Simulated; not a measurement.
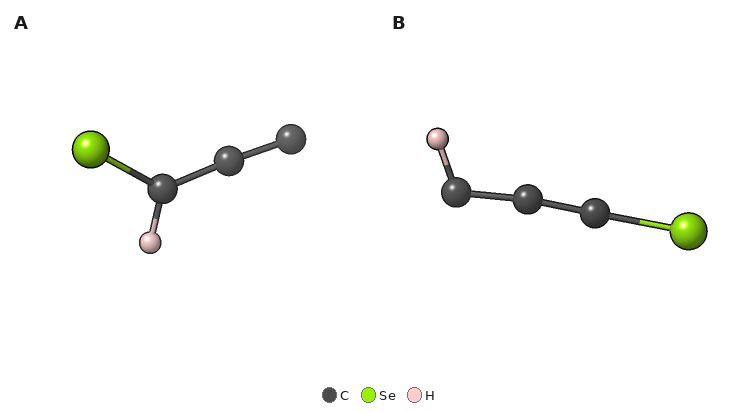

2 stationary structures of one formula. Charge −1, singlet. Geometries: PBE0-D4/def2-TZVPD. Electronic energies: RHF-CCSD(T) (frozen core)/def2-TZVPPD, without zero-point energy. No frequency run is at hand to confirm each as a minimum.

Rank them by energy, lowest first.

Answer. A is lowest (Cs); B lies 49.7 kJ/mol above it.

Give E(B) − E(A) in kJ/mol at these levels too: B3LYP-D4/def2-TZVPPD; PBE-D4/def2-TZVPPD; PBE0-D4/def2-TZVPD; PBE0-D4/def2-TZVPPD; RHF-CCSD(T) (frozen core)/def2-TZVPPD; ωB97M-V/def2-TZVPPD; r2SCAN-D4/def2-TZVPPD.

```tsv
level	E(B) − E(A) (kJ/mol)
B3LYP-D4/def2-TZVPPD	+38.7
PBE-D4/def2-TZVPPD	+31.5
PBE0-D4/def2-TZVPD	+35.9
PBE0-D4/def2-TZVPPD	+35.9
RHF-CCSD(T) (frozen core)/def2-TZVPPD	+49.7
ωB97M-V/def2-TZVPPD	+45.2
r2SCAN-D4/def2-TZVPPD	+33.8
```

Timing: 14 timed runs behind this (inputs of 5 atoms) took 4.5 s to 1.9 min of wall time each (median 8.3 s), on 2 threads of Intel Xeon Platinum 8259CL. The hosts were shared, and the program was a development build.
